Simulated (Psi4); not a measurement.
**CH2N (SMILES C=[N]): CASSCF(3,4)/def2-SVP (density fitting, density fitting for correlation, nat orbs yes, sweep point 2)**

Aim: the energy change on altering one bond length of CH2N at CASSCF(3,4)/def2-SVP (density fitting, density fitting for correlation, nat orbs yes, sweep point 2), from 2 runs. The job is set up through a Python script.

Program for the calculation: Psi4 1.11.

2 further runs of the same task are left out: 1 that didn't finish, 1 set aside as unsound or not needed.

**1. The system as given**

CH2N: 4 atoms, total charge 0, spin state doublet. As SMILES, `C=[N]`. The shape is that of a PBE0-D4/def2-TZVP optimisation.

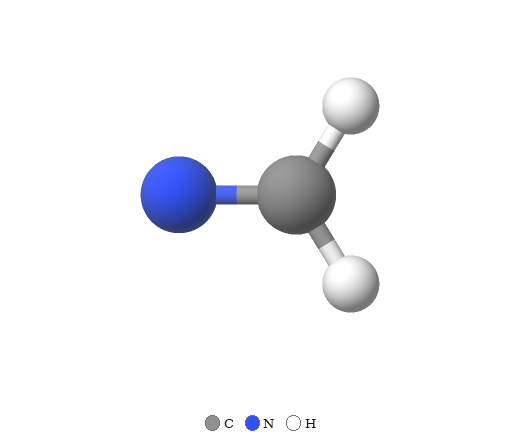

The structure, seen from a chosen angle (carbon grey, nitrogen blue, hydrogen white).

**2. A single-point energy at CASSCF(3,4)/def2-SVP (density fitting, density fitting for correlation, nat orbs yes, sweep point 2)**

ch2n.py reads:

```python
import psi4

psi4.set_memory(1600000000)
psi4.set_num_threads(1)
psi4.set_output_file('output.dat', False)

geom = psi4.geometry("""
0 2
C     -0.02570028    -0.02080588    -0.02734434
N      1.37447340     1.11185816     1.46219449
H     -1.64587587     0.92180840    -0.91995647
H      0.29712164    -2.01286068    -0.51487478
units bohr
symmetry c1
""")

psi4.set_options({
    'reference': 'rohf',
    'puream': True,
    'scf_type': 'df',
    'restricted_docc': [6],
    'active': [4],
    'mcscf_type': 'df',
    'mcscf_maxiter': 80,
    'mcscf_r_convergence': 0.0001,
    'mcscf_e_convergence': 1e-06,
    'nat_orbs': True,
    'maxiter': 100,
})

e, wfn = psi4.energy('casscf/def2-SVP', molecule=geom, return_wfn=True)
print(f'casscf/def2-SVP energy: {e:.10f} Eh')
```

Command:

```sh
$ python ch2n.py
```

output.dat:

```text
[...]
  Running in c1 symmetry.
[...]
  Nuclear repulsion =   27.668170190289377
[...]
  Multiplicity = 2
[...]
  Nalpha       = 8
  Nbeta        = 7
[...]
    Number of basis functions: 38
[...]
   @DF-ROHF iter   1:   -93.28144805709798   -7.80848e-01   5.69813e-03 DIIS
[...]
   @DF-ROHF iter  11:   -93.34825469699634   -2.45848e-12   5.42044e-09 DIIS
[...]
    Orbital Energies [Eh]
    ---------------------
    Doubly Occupied:
       1A    -15.591260     2A    -11.290524     3A     -1.194099
       4A     -0.798078     5A     -0.639267     6A     -0.557761
       7A     -0.470384
    Singly Occupied:
       8A     -0.151391
[...]
Warning: iopen=0,opentype!=closed. Making iopen=1
[...]
      Warning! Maxstep = 0.88, scaling to 0.50
   @DF-MCSCF  2:    -93.379565397820   -8.2896e-03  3.84e-03  1.62e-06    5    1  TS
[...]
   @DF-MCSCF Final Energy:  -93.384019202808858
[...]
    Warning: Norm of correction (root 0) is < 1.0E-13
   @CI  1:     0    -93.384019202809   0.0000E+00   1.4472E-14 c
   ==> Energetics <==
    SCF energy =          -93.348254696996335
    Total MCSCF energy =  -93.384019202808858
[...]
 Multipole Moments:
 ------------------------------------------------------------------------------------
     Multipole            Electronic (a.u.)      Nuclear  (a.u.)        Total (a.u.)
 ------------------------------------------------------------------------------------
 L = 1.  Multiply by 2.5417464519 to convert [e a0] to [Debye]
 Dipole X            :          0.7391199           -1.2927458           -0.5536259
 Dipole Y            :          0.5979019           -1.0457387           -0.4478368
 Dipole Z            :          0.7862876           -1.3752480           -0.5889604
 Magnitude           :                                                    0.9240854
[...]
```

Standard output:

```text
casscf/def2-SVP energy: -93.3840192028 Eh
```

Run time: 2.7 s. Hardware: 1 thread of Intel Xeon at 2.70GHz, shared host; peak memory 0.16 GiB.

**3. The distorted shape**

job.py reads:

```python
import psi4

psi4.set_memory('1600 MB')
psi4.set_num_threads(1)
psi4.core.set_output_file('run.log', False)

mol = psi4.geometry("""
0 2
C     -0.30573312    -0.24733680    -0.32525021
N      1.37447340     1.11185816     1.46219449
H     -1.92590871     0.69527748    -1.21786235
H      0.01708879    -2.23939160    -0.81278065
units au
symmetry c1
""")

options = {'basis': 'def2-SVP', 'reference': 'rohf', 'puream': True, 'scf_type': 'df', 'restricted_docc': [6], 'active': [4], 'mcscf_type': 'df', 'mcscf_maxiter': 80, 'mcscf_r_convergence': 0.0001, 'mcscf_e_convergence': 1e-06, 'nat_orbs': True, 'maxiter': 100}
psi4.set_options(options)

E, wfn = psi4.energy("casscf", return_wfn=True)
print(f'total energy {E:.8f} hartree = {E * 27.211386:.5f} eV')
```

Command:

```sh
$ python job.py
```

run.log:

```text
[...]
  Running in c1 symmetry.
[...]
  Nuclear repulsion =   24.315271077650703
[...]
  Multiplicity = 2
[...]
  Nalpha       = 8
  Nbeta        = 7
[...]
    Number of basis functions: 38
[...]
   @DF-ROHF iter   1:   -93.23617650153282   -1.15474e+00   4.47635e-03 DIIS
[...]
   @DF-ROHF iter  12:   -93.28387432684691   -3.97904e-13   1.32950e-09 DIIS
[...]
    Orbital Energies [Eh]
    ---------------------
    Doubly Occupied:
       1A    -15.628540     2A    -11.331906     3A     -1.085449
       4A     -0.828713     5A     -0.630419     6A     -0.527755
       7A     -0.405045
    Singly Occupied:
       8A     -0.159571
[...]
Warning: iopen=0,opentype!=closed. Making iopen=1
[...]
      Warning! Maxstep = 0.93, scaling to 0.50
   @DF-MCSCF  2:    -93.335794202646   -7.8406e-03  5.78e-03  3.66e-07    5    1  TS
[...]
   @DF-MCSCF Final Energy:  -93.340788719646085
[...]
    Warning: Norm of correction (root 0) is < 1.0E-13
   @CI  1:     0    -93.340788719646   0.0000E+00   1.7235E-14 c
   ==> Energetics <==
    SCF energy =          -93.283874326846927
    Total MCSCF energy =  -93.340788719646085
[...]
 Multipole Moments:
 ------------------------------------------------------------------------------------
     Multipole            Electronic (a.u.)      Nuclear  (a.u.)        Total (a.u.)
 ------------------------------------------------------------------------------------
 L = 1.  Multiply by 2.5417464519 to convert [e a0] to [Debye]
 Dipole X            :          0.8829046           -1.4318195           -0.5489149
 Dipole Y            :          0.7141902           -1.1582416           -0.4440514
 Dipole Z            :          0.9392503           -1.5231981           -0.5839478
 Magnitude           :                                                    0.9162337
[...]
```

Standard output:

```text
total energy -93.34078872 hartree = -2539.93223 eV
```

Run time: 2.7 s. Hardware: 1 thread of Intel Xeon at 2.70GHz, shared host; peak memory 0.16 GiB.

**4. Results**

Level: CASSCF(3,4)/def2-SVP (density fitting, density fitting for correlation, nat orbs yes, sweep point 2).

```
                                                         quantity         value
                                        first shape: total energy  -93.38402 Eh
                  first shape: dipole moment (correlated density)        2.35 D
                                    distorted shape: total energy  -93.34079 Eh
              distorted shape: dipole moment (correlated density)        2.33 D
energy change with the C1–N2 bond stretched from 1.237 to 1.484 Å      1.176 eV
```

With the C1–N2 bond stretched from 1.237 to 1.484 Å the energy rises by 1.18 eV (114 kJ/mol). The first shape isn't relaxed at this level, so the change isn't measured from a minimum.
